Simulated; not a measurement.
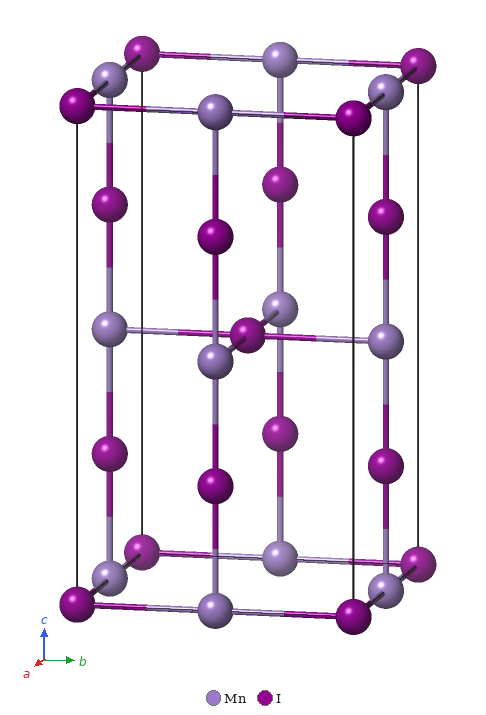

Drawn in the ball-and-stick manner and seen slightly off an axis. The lines enclose the conventional unit cell; boundary atoms appear with their images. Cell: a = 6.01 Å, b = 6.01 Å, c = 10.75 Å, α = 90.00°, β = 90.00°, γ = 90.00°.

Starting structure: a random cell made by a generator, so it need not be a real form of the compound. Earlier steps of the study, as a rule a relaxation of our own, may have changed the cell and positions, so they can lie some per cent off the listed ones. The program was used for an electronic-structure calculation on it.

**What structure is drawn here?**

The structure is one of Mn2I3. Space group: I4/mmm (No. 139). Lattice: body-centred tetragonal. One cell contains 4 Mn, 6 I, 10 atoms in all. Mn is linked to four I in a distorted square planar arrangement at about 2.7 to 3.0 Å. I takes two kinds of site: 4d with two Mn in a linear arrangement at about 2.7 Å; 2a with four Mn in a square planar arrangement at about 3.0 Å. The bonds build a three-dimensional framework.

Calculation details: DFT PBE, scalar-relativistic, plane waves, PAW; plane-wave cutoff 420 eV, k-points about 0.15 Å⁻¹ apart, Gaussian smearing of 0.1 eV, collinear spins.

**Which atoms carry magnetic moments in this run, and how do they order?**

The state reached is ferromagnetic. Sizes: Mn 4.2 μB; net moment 9.2 μB in the run's cell of 5 atoms.

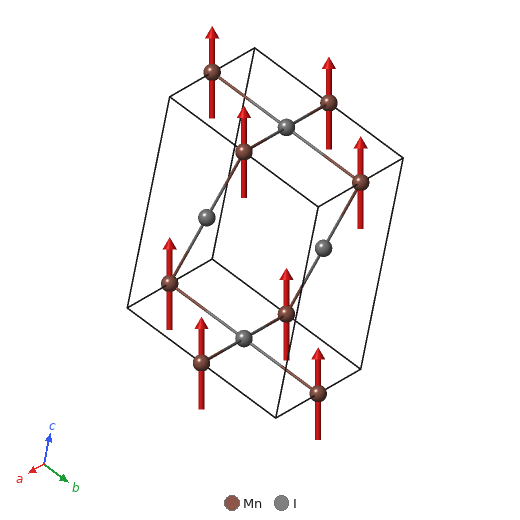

Site moments above 0.25 μB as arrows, small induced ones on non-metal atoms left out (red along the largest or up, blue against, purple across). The run's cell of 5 atoms is drawn in a reduced setting, so axes and origin can differ from the first picture.

**Metal or not?**

A metal: bands cross the Fermi level.

**State the Bader charges by element.**

Mn +0.83 e; I -0.58 to -0.54 e.

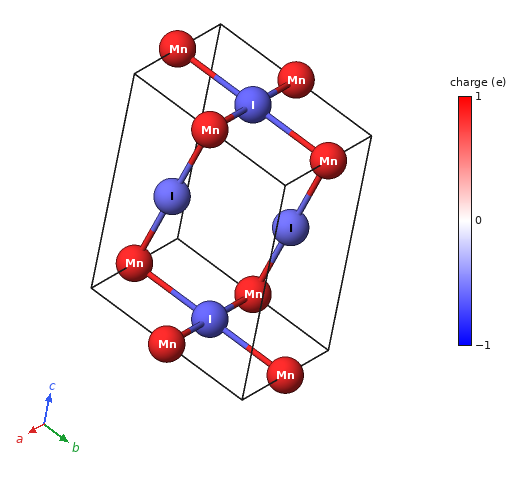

The atoms coloured by those charges. The run's cell of 5 atoms is drawn in a reduced setting, so axes and origin can differ from the first picture.

**Does the calculation find this structure at rest?**

Yes. All forces vanish to within 0.01 eV/Å. The pressure is 0.0 GPa, close to zero.

Cost: the run behind this (5 atoms in its input, 3 SCF iterations) needed 11 min of wall time on one thread of Intel Xeon at 2.5 GHz (Skylake/Cascade Lake), with a peak memory of 1.6 GiB. Command: `dft run input.yaml --threads 1 --pin off --max-ram 2560MiB --backend cpu --events-out ev --progress --plain --runs-dir out`. The host was shared, so the time is rough. The program was a development build.
